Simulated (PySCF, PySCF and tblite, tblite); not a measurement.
# C5H11NO2Si: a path driven as a shift of bonds, and NMR exchange

Aim: the barrier and rate of a shift of bonds in C5H11NO2Si (`C=CCN[SiH2]OC(C)=O`), and what it does to NMR lines.

Computed with tblite 0.8.0 (tight binding) and PySCF 2.14.0 (DFT, with response routines of our own); each step states its level. Atoms count from 0 throughout.

### 1 The molecule as given

20 atoms, charge 0, multiplicity 1; geometry from: force field or distance geometry start.

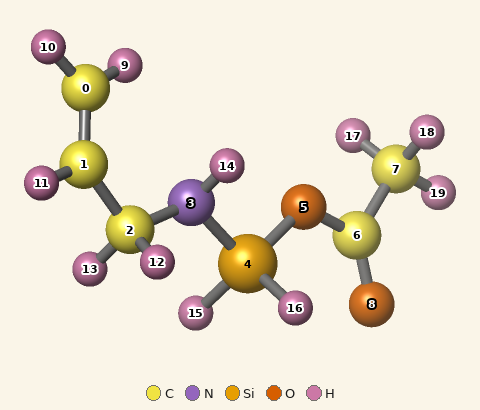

The starting geometry (carbon yellow, nitrogen purple, silicon amber, oxygen orange, hydrogen pink), atoms numbered.

### 2 GFN2-xTB relaxation, start minimum

What the job is given:

```
{"job": {"xc": "GFN2-xTB", "basis": "xTB", "kind": "relax"}, "charge": 0, "multiplicity": 1}
C      3.279200     1.270400     0.965700
C      3.355700     0.152300     0.233500
C      2.245000    -0.717900    -0.259600
N      0.914300    -0.146800    -0.025300
Si    -0.537400    -0.971100    -0.354800
O     -1.751400     0.022600     0.151800
C     -3.054300    -0.299800     0.035900
C     -3.898000     0.792000     0.627500
O     -3.503300    -1.325100    -0.462100
H      2.310700     1.678400     1.286200
H      4.161100     1.802900     1.277000
H      4.352700    -0.212900    -0.012700
H      2.378000    -0.860900    -1.330400
H      2.335600    -1.696400     0.216300
H      0.866100     0.761600    -0.469400
H     -0.522900    -2.250200     0.385300
H     -0.573600    -1.134100    -1.826800
H     -3.665400     0.913000     1.681400
H     -3.743300     1.720900     0.079000
H     -4.953800     0.511900     0.544400
```

Launch:

```sh
> OMP_NUM_THREADS=1 python ens_run.py task.json out
```

One launch serves the whole session.

Standard output:

```text
step      E/eV     max force
  0    -793.02211    2.328
  1    -793.10170    2.407
  2    -793.15657    0.546
  3    -793.18244    0.424
  4    -793.20717    0.655
  5    -793.22422    0.354
  6    -793.24380    0.364
  7    -793.26175    0.364
  8    -793.27579    0.307
  9    -793.28968    0.268
 10    -793.29982    0.267
 11    -793.30723    0.177
 12    -793.31261    0.163
 13    -793.31655    0.196
 14    -793.31916    0.154
 15    -793.32100    0.080
 16    -793.32254    0.098
 17    -793.32380    0.115
 18    -793.32476    0.096
 19    -793.32563    0.069
 20    -793.32663    0.079
 21    -793.32758    0.064
 22    -793.32821    0.054
 23    -793.32858    0.045
 24    -793.32891    0.052
 25    -793.32936    0.065
 26    -793.32992    0.064
 27    -793.33051    0.061
 28    -793.33104    0.054
 29    -793.33150    0.052
 30    -793.33196    0.056
 31    -793.33242    0.053
 32    -793.33292    0.053
 33    -793.33346    0.058
 34    -793.33403    0.058
 35    -793.33458    0.054
 36    -793.33504    0.041
 37    -793.33540    0.041
 38    -793.33572    0.040
 39    -793.33605    0.046
 40    -793.33640    0.043
 41    -793.33674    0.040
 42    -793.33710    0.046
 43    -793.33751    0.049
 44    -793.33809    0.053
 45    -793.33888    0.066
 46    -793.33972    0.055
 47    -793.34030    0.053
 48    -793.34063    0.046
 49    -793.34094    0.045
 50    -793.34135    0.054
 51    -793.34189    0.071
 52    -793.34262    0.087
 53    -793.34376    0.105
 54    -793.34516    0.126
 55    -793.34694    0.104
 56    -793.34851    0.082
 57    -793.34956    0.080
 58    -793.35001    0.135
 59    -793.35114    0.105
 60    -793.35226    0.129
 61    -793.35446    0.102
 62    -793.35527    0.070
 63    -793.35603    0.078
 64    -793.35684    0.078
 65    -793.35760    0.087
 66    -793.35812    0.080
 67    -793.35850    0.044
 68    -793.35878    0.052
 69    -793.35906    0.046
 70    -793.35944    0.075
 71    -793.35976    0.068
 72    -793.36010    0.045
 73    -793.36039    0.034
 74    -793.36062    0.054
 75    -793.36094    0.066
 76    -793.36132    0.064
 77    -793.36175    0.072
 78    -793.36215    0.046
 79    -793.36253    0.084
 80    -793.36300    0.069
 81    -793.36357    0.054
 82    -793.36408    0.037
 83    -793.36434    0.043
 84    -793.36466    0.055
 85    -793.36501    0.072
 86    -793.36574    0.182
 87    -793.36657    0.097
 88    -793.36774    0.101
 89    -793.36378    0.414
 90    -793.37001    0.127
 91    -793.37146    0.062
 92    -793.36722    0.416
 93    -793.37382    0.064
 94    -793.37520    0.077
 95    -793.37019    0.437
 96    -793.37826    0.086
 97    -793.37963    0.080
 98    -793.38038    0.231
 99    -793.38254    0.090
100    -793.38331    0.056
101    -793.38509    0.089
102    -793.38559    0.092
103    -793.38601    0.073
104    -793.38694    0.060
105    -793.38725    0.083
106    -793.38778    0.076
107    -793.38872    0.048
108    -793.38902    0.049
109    -793.39000    0.056
110    -793.39091    0.067
111    -793.39192    0.070
112    -793.39268    0.054
113    -793.39331    0.057
114    -793.39389    0.059
115    -793.39454    0.060
116    -793.39522    0.064
117    -793.39582    0.051
118    -793.39631    0.053
119    -793.39670    0.043
120    -793.39706    0.042
121    -793.39740    0.038
122    -793.39766    0.029
123    -793.39784    0.025
124    -793.39799    0.024
125    -793.39814    0.032
126    -793.39830    0.040
127    -793.39846    0.038
128    -793.39862    0.027
129    -793.39879    0.023
130    -793.39898    0.027
131    -793.39917    0.037
132    -793.39939    0.040
133    -793.39967    0.043
134    -793.40003    0.038
135    -793.40044    0.046
136    -793.40087    0.050
137    -793.40133    0.050
138    -793.40181    0.042
139    -793.40223    0.041
140    -793.40252    0.033
141    -793.40272    0.030
142    -793.40289    0.030
143    -793.40307    0.029
144    -793.40322    0.037
145    -793.40334    0.034
146    -793.40344    0.028
147    -793.40355    0.025
148    -793.40366    0.022
149    -793.40374    0.024
150    -793.40381    0.030
151    -793.40386    0.019
152    -793.40391    0.017
153    -793.40396    0.014
154    -793.40401    0.014
155    -793.40405    0.018
156    -793.40410    0.020
157    -793.40417    0.024
158    -793.40426    0.020
159    -793.40435    0.022
160    -793.40443    0.022
161    -793.40453    0.026
162    -793.40466    0.030
163    -793.40481    0.029
164    -793.40494    0.027
165    -793.40503    0.027
166    -793.40511    0.023
167    -793.40519    0.024
168    -793.40529    0.023
169    -793.40540    0.027
170    -793.40553    0.038
171    -793.40569    0.040
172    -793.40587    0.030
173    -793.40602    0.027
174    -793.40612    0.026
175    -793.40619    0.016
176    -793.40625    0.014
177    -793.40628    0.013
178    -793.40631    0.012
179    -793.40633    0.012
180    -793.40636    0.012
181    -793.40639    0.016
182    -793.40643    0.014
183    -793.40646    0.013
184    -793.40648    0.012
185    -793.40651    0.011
186    -793.40653    0.013
187    -793.40655    0.011
188    -793.40658    0.014
189    -793.40660    0.015
190    -793.40663    0.016
191    -793.40667    0.014
192    -793.40671    0.018
193    -793.40677    0.020
194    -793.40683    0.024
195    -793.40690    0.022
196    -793.40699    0.022
197    -793.40707    0.021
198    -793.40716    0.025
199    -793.40724    0.019
200    -793.40732    0.017
201    -793.40741    0.021
202    -793.40751    0.025
203    -793.40761    0.022
204    -793.40769    0.021
205    -793.40775    0.017
206    -793.40778    0.018
207    -793.40781    0.013
208    -793.40783    0.010
209    -793.40785    0.010
210    -793.40786    0.009
211    -793.40787    0.008
212    -793.40788    0.006
213    -793.40789    0.007
214    -793.40791    0.009
215    -793.40792    0.008
216    -793.40793    0.006
217    -793.40794    0.008
218    -793.40795    0.012
219    -793.40797    0.018
220    -793.40800    0.018
221    -793.40802    0.011
222    -793.40804    0.025
223    -793.40807    0.016
224    -793.40813    0.014
225    -793.40817    0.012
226    -793.40819    0.012
227    -793.40823    0.013
228    -793.40826    0.013
229    -793.40828    0.010
230    -793.40830    0.007
231    -793.40831    0.007
232    -793.40833    0.010
233    -793.40834    0.009
234    -793.40834    0.006
235    -793.40835    0.005
236    -793.40835    0.004
237    -793.40836    0.004
238    -793.40836    0.004
239    -793.40836    0.003
```

Gain 0.386 eV; displacement 0.90 Å root mean square.

### 3 Relaxed scan, to the middle

What the job is given:

```
{"job": {"xc": "GFN2-xTB", "basis": "xTB", "coordinate": [["d", [4, 5], 1], ["d", [4, 8], -1]], "kind": "drive"}, "charge": 0, "multiplicity": 1}
C      2.821930     0.547014     1.348366
C      3.160595    -0.003873     0.199209
C      2.226108    -0.292398    -0.942612
N      0.862639     0.119709    -0.753954
Si    -0.296717    -0.899856    -0.023307
O     -1.576123     0.167422     0.027523
C     -2.777050    -0.254140     0.376138
C     -3.810566     0.840543     0.340401
O     -3.000490    -1.393735     0.687365
H      1.805226     0.830170     1.563836
H      3.543946     0.730715     2.124981
H      4.187191    -0.284930     0.003985
H      2.629480     0.188127    -1.844699
H      2.222980    -1.370807    -1.122730
H      0.779986     1.119253    -0.638688
H     -0.050895    -1.371063     1.341111
H     -0.582646    -1.999654    -0.937448
H     -3.543434     1.606260     1.065533
H     -3.817195     1.296677    -0.646702
H     -4.790112     0.435245     0.574446
```

Standard output:

```text
point  coordinate     E/eV
  0     -1.015     -793.39322
  1     -0.852     -793.36206
  2     -0.693     -793.30350
  3     -0.535     -793.21472
  4     -0.373     -793.10308
  5     -0.208     -792.97149
  6     -0.036     -792.83777
```

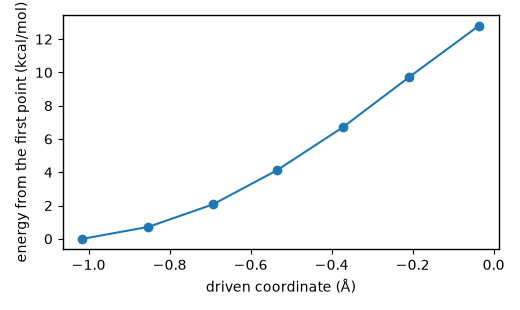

Energy along the scan.

### 4 Relaxed scan, from the middle, back

What the job is given:

```
{"job": {"xc": "GFN2-xTB", "basis": "xTB", "coordinate": [["d", [4, 5], 1], ["d", [4, 8], -1]], "kind": "drive"}, "charge": 0, "multiplicity": 1}
C      2.816690     0.524718     1.351152
C      3.131526    -0.118950     0.244381
C      2.189288    -0.431285    -0.884684
N      0.866718     0.110504    -0.758458
Si    -0.415300    -0.799448    -0.053572
O     -1.551292     0.782921    -0.103860
C     -2.542164     0.083563     0.241723
C     -3.891782     0.694158     0.412041
O     -2.313650    -1.121659     0.427211
H      1.815297     0.875337     1.531630
H      3.542535     0.725249     2.120036
H      4.142212    -0.467960     0.079665
H      2.645577    -0.072800    -1.817499
H      2.091852    -1.517808    -0.964239
H      0.869731     1.117459    -0.705836
H     -0.128938    -1.109362     1.346541
H     -0.648000    -1.806860    -1.083632
H     -3.842048     1.464008     1.179932
H     -4.187865     1.175806    -0.517996
H     -4.612374    -0.068654     0.690263
```

Standard output:

```text
point  coordinate     E/eV
  0     -0.218     -792.98091
  1     -0.359     -793.09305
  2     -0.495     -793.19099
  3     -0.629     -793.27021
  4     -0.765     -793.33439
  5     -0.897     -793.37267
  6     -1.035     -793.39915
  7     -1.169     -793.40195
```

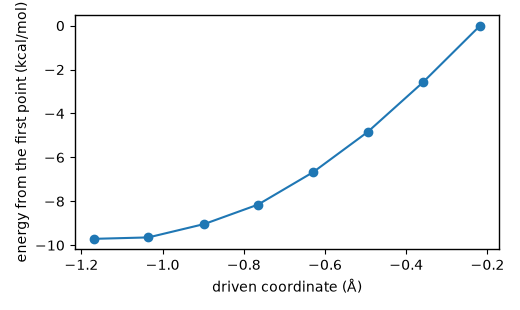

Energy along the scan.

### 5 Relaxed scan, from the middle, on

job is that of step 4.

Standard output:

```text
point  coordinate     E/eV
  0      0.140     -792.91780
  1      0.297     -793.01054
  2      0.448     -793.10548
  3      0.595     -793.19212
  4      0.741     -793.26632
  5      0.886     -793.32274
  6      1.030     -793.35963
  7      1.175     -793.37864
```

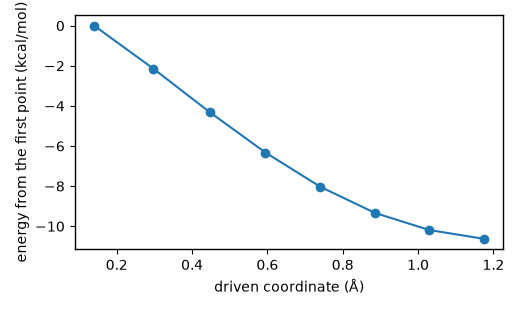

Energy along the scan.

### 6 Nudged elastic band, leg 1

What the job is given:

```
{"job": {"xc": "GFN2-xTB", "basis": "xTB", "kind": "neb"}, "charge": 0, "multiplicity": 1}
C      2.811635     0.550121     1.346207
C      3.155033    -0.002502     0.199281
C      2.224824    -0.292390    -0.945836
N      0.860477     0.118731    -0.761481
Si    -0.298391    -0.898996    -0.027406
O     -1.578003     0.168222     0.020283
C     -2.775872    -0.249870     0.383219
C     -3.809063     0.845188     0.347092
O     -2.996717    -1.386787     0.705903
H      1.794019     0.833688     1.556794
H      3.529891     0.735304     2.125957
H      4.182210    -0.284578     0.008690
H      2.630522     0.188414    -1.846771
H      2.223303    -1.370957    -1.125400
H      0.776680     1.118628    -0.650079
H     -0.051604    -1.367063     1.337978
H     -0.585072    -2.001312    -0.938339
H     -3.524170     1.628453     1.046238
H     -3.839710     1.276877    -0.650620
H     -4.782987     0.446530     0.613515
```

Standard output:

```text
image   E - E0 / eV
  0       0.0000
  1       0.0249
  2       0.2301
  3       0.5788
  4       0.1252
  5       0.0260
  6       0.0193
```

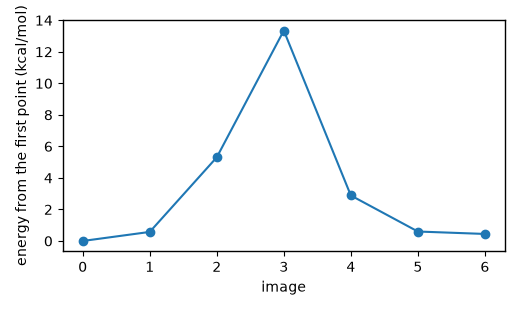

Energy along the band.

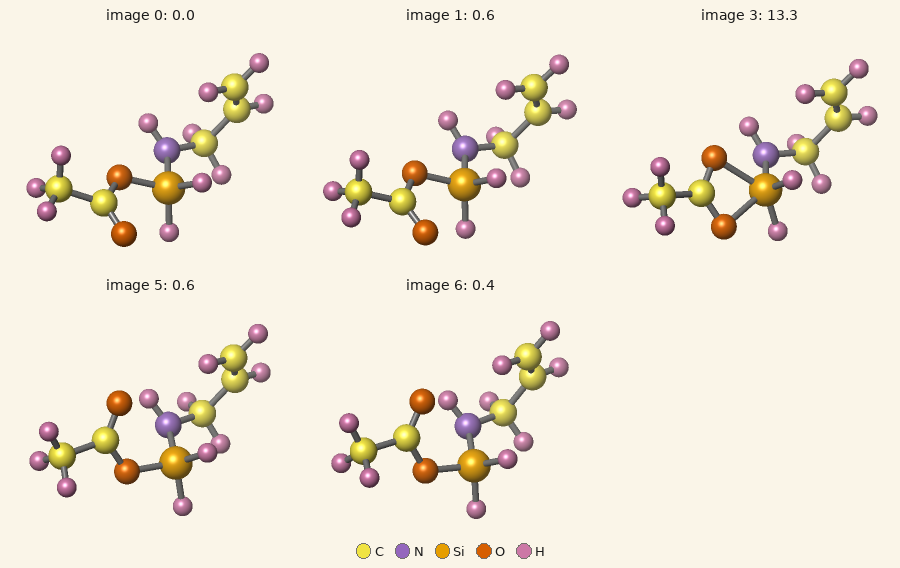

Images along the band, with energies in kcal/mol.

### 7 Saddle search, leg 1

What the job is given:

```
{"job": {"xc": "GFN2-xTB", "basis": "xTB", "kind": "saddle"}, "charge": 0, "multiplicity": 1}
C      2.767719     0.541019     1.161532
C      3.072050    -0.150107     0.080562
C      2.150395    -0.434236    -1.072022
N      0.826241     0.110618    -0.947926
Si    -0.378672    -0.799379    -0.136598
O     -1.446093     0.838937     0.130043
C     -2.490301     0.147838     0.074049
C     -3.853375     0.706417     0.303611
O     -2.324144    -1.063799    -0.172992
H      1.786486     0.957666     1.311988
H      3.486516     0.712240     1.944567
H      4.064438    -0.564024    -0.044324
H      2.622037    -0.058191    -1.989796
H      2.053573    -1.518385    -1.170804
H      0.836524     1.117087    -0.874397
H     -0.283433    -1.037178     1.300346
H     -0.327214    -2.027331    -0.938348
H     -3.834995     1.455585     1.090727
H     -4.206794     1.176189    -0.612895
H     -4.520958    -0.110967     0.562678
```

Standard output:

```text
step      E/eV     max force
  0    -792.82967   0.0681
  1    -792.84310   0.0807
  2    -792.84895   0.1230
  3    -792.85233   0.1183
  4    -792.85127   0.2199
  5    -792.85355   0.0432
  6    -792.85408   0.0283
  7    -792.85406   0.0244
  8    -792.85410   0.0112
  9    -792.85413   0.0114
 10    -792.85406   0.0553
 11    -792.85416   0.0214
 12    -792.85416   0.0064
 13    -792.85418   0.0032
lowest wavenumbers (cm-1): -223.1 40.2 43.7 62.9 97.3 116.5
```

Point group C1; 1 imaginary mode, 223i cm⁻¹, carried by O8, O5, Si4. Steps downhill from it reached both ends.

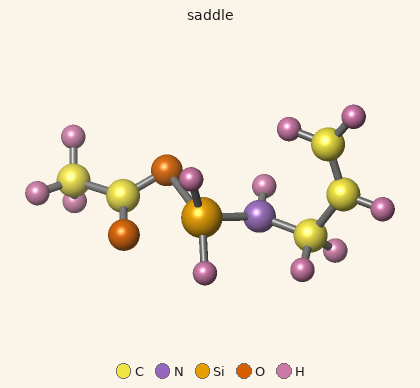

The saddle point.

### 8 Shieldings, start: PBE0/pcSseg-1

What the job is given:

```
{"job": {"kind": "nmr", "xc": "PBE0", "basis": "pcSseg-1", "pop": false}, "charge": 0, "multiplicity": 1}
C      2.821930     0.547014     1.348366
C      3.160595    -0.003873     0.199209
C      2.226108    -0.292398    -0.942612
N      0.862639     0.119709    -0.753954
Si    -0.296717    -0.899856    -0.023307
O     -1.576123     0.167422     0.027523
C     -2.777050    -0.254140     0.376138
C     -3.810566     0.840543     0.340401
O     -3.000490    -1.393735     0.687365
H      1.805226     0.830170     1.563836
H      3.543946     0.730715     2.124981
H      4.187191    -0.284930     0.003985
H      2.629480     0.188127    -1.844699
H      2.222980    -1.370807    -1.122730
H      0.779986     1.119253    -0.638688
H     -0.050895    -1.371063     1.341111
H     -0.582646    -1.999654    -0.937448
H     -3.543434     1.606260     1.065533
H     -3.817195     1.296677    -0.646702
H     -4.790112     0.435245     0.574446
```

Standard output:

```text
coarse grid: 17112 points
cycle   1  E = -690.9919288110  dE =  1.343e+00  |g| = 1.002e+00  |ddm| = 3.987e+00
cycle   2  E = -690.6986437818  dE =  2.933e-01  |g| = 1.619e+00  |ddm| = 1.727e+00
cycle   3  E = -691.1687882475  dE = -4.701e-01  |g| = 2.821e-01  |ddm| = 1.180e+00
cycle   4  E = -691.1830216272  dE = -1.423e-02  |g| = 8.148e-02  |ddm| = 2.230e-01
cycle   5  E = -691.1840300669  dE = -1.008e-03  |g| = 2.594e-02  |ddm| = 6.134e-02
cycle   6  E = -691.1841763381  dE = -1.463e-04  |g| = 4.373e-03  |ddm| = 2.084e-02
cycle   7  E = -691.1841799583  dE = -3.620e-06  |g| = 1.553e-03  |ddm| = 4.154e-03
final grid: 160472 points
cycle   8  E = -691.2547042228  dE = -2.397e-05  |g| = 1.405e-02  |ddm| = 2.798e-02
cycle   9  E = -691.2546519487  dE =  5.227e-05  |g| = 2.179e-02  |ddm| = 2.431e-02
cycle  10  E = -691.2547422183  dE = -9.027e-05  |g| = 2.744e-03  |ddm| = 1.499e-02
cycle  11  E = -691.2547436362  dE = -1.418e-06  |g| = 4.937e-04  |ddm| = 1.885e-03
cycle  12  E = -691.2547436764  dE = -4.020e-08  |g| = 1.548e-04  |ddm| = 3.983e-04
cycle  13  E = -691.2547436813  dE = -4.864e-09  |g| = 3.562e-05  |ddm| = 1.317e-04
cycle  14  E = -691.2547436815  dE = -2.226e-10  |g| = 1.790e-05  |ddm| = 4.013e-05
converged SCF energy = -691.2547436815

GIAO shielding tensors (ppm)
atom      isotropic    diamagn.    paramagn.     s11        s22        s33       span
  0 C       69.296     256.865    -187.569    -46.347     74.584    179.652    225.998
  1 C       39.079     257.725    -218.646    -82.020     47.484    151.773    233.792
  2 C      140.975     242.043    -101.069    121.822    141.776    159.326     37.504
  3 N      246.501     329.278     -82.777    204.804    251.440    283.258     78.454
  4 Si     377.560     884.858    -507.298    345.692    375.597    411.390     65.698
  5 O      132.123     406.946    -274.823     -4.224    170.598    229.995    234.219
  6 C       10.427     246.991    -236.564    -90.063     45.204     76.139    166.202
  7 C      162.536     247.546     -85.010    139.775    154.022    193.812     54.037
  8 O     -132.583     403.371    -535.953   -394.015   -240.449    236.716    630.731
  9 H       26.124      35.129      -9.004     23.510     24.766     30.097      6.587
 10 H       26.161      27.730      -1.570     24.069     25.293     29.120      5.051
 11 H       25.491      28.001      -2.509     24.173     24.912     27.390      3.217
 12 H       27.935      28.854      -0.920     21.752     27.301     34.751     13.000
 13 H       28.390      30.530      -2.140     23.551     27.987     33.632     10.081
 14 H       31.287      38.056      -6.769     22.920     30.108     40.834     17.913
 15 H       26.304      33.521      -7.218     22.469     25.950     30.492      8.023
 16 H       26.521      32.851      -6.330     22.832     25.304     31.426      8.594
 17 H       29.430      28.596       0.834     25.865     28.729     33.695      7.830
 18 H       29.448      28.363       1.085     25.721     28.933     33.690      7.969
 19 H       29.851      25.210       4.642     25.791     28.116     35.646      9.855
```

It took 33 s on 1 thread of Arm Neoverse V2, shared host; peak memory 0.97 GiB.

Key values: HOMO -7.06 eV, LUMO 0.28 eV; dipole 2.80 D.

[end of part 1 of 2]
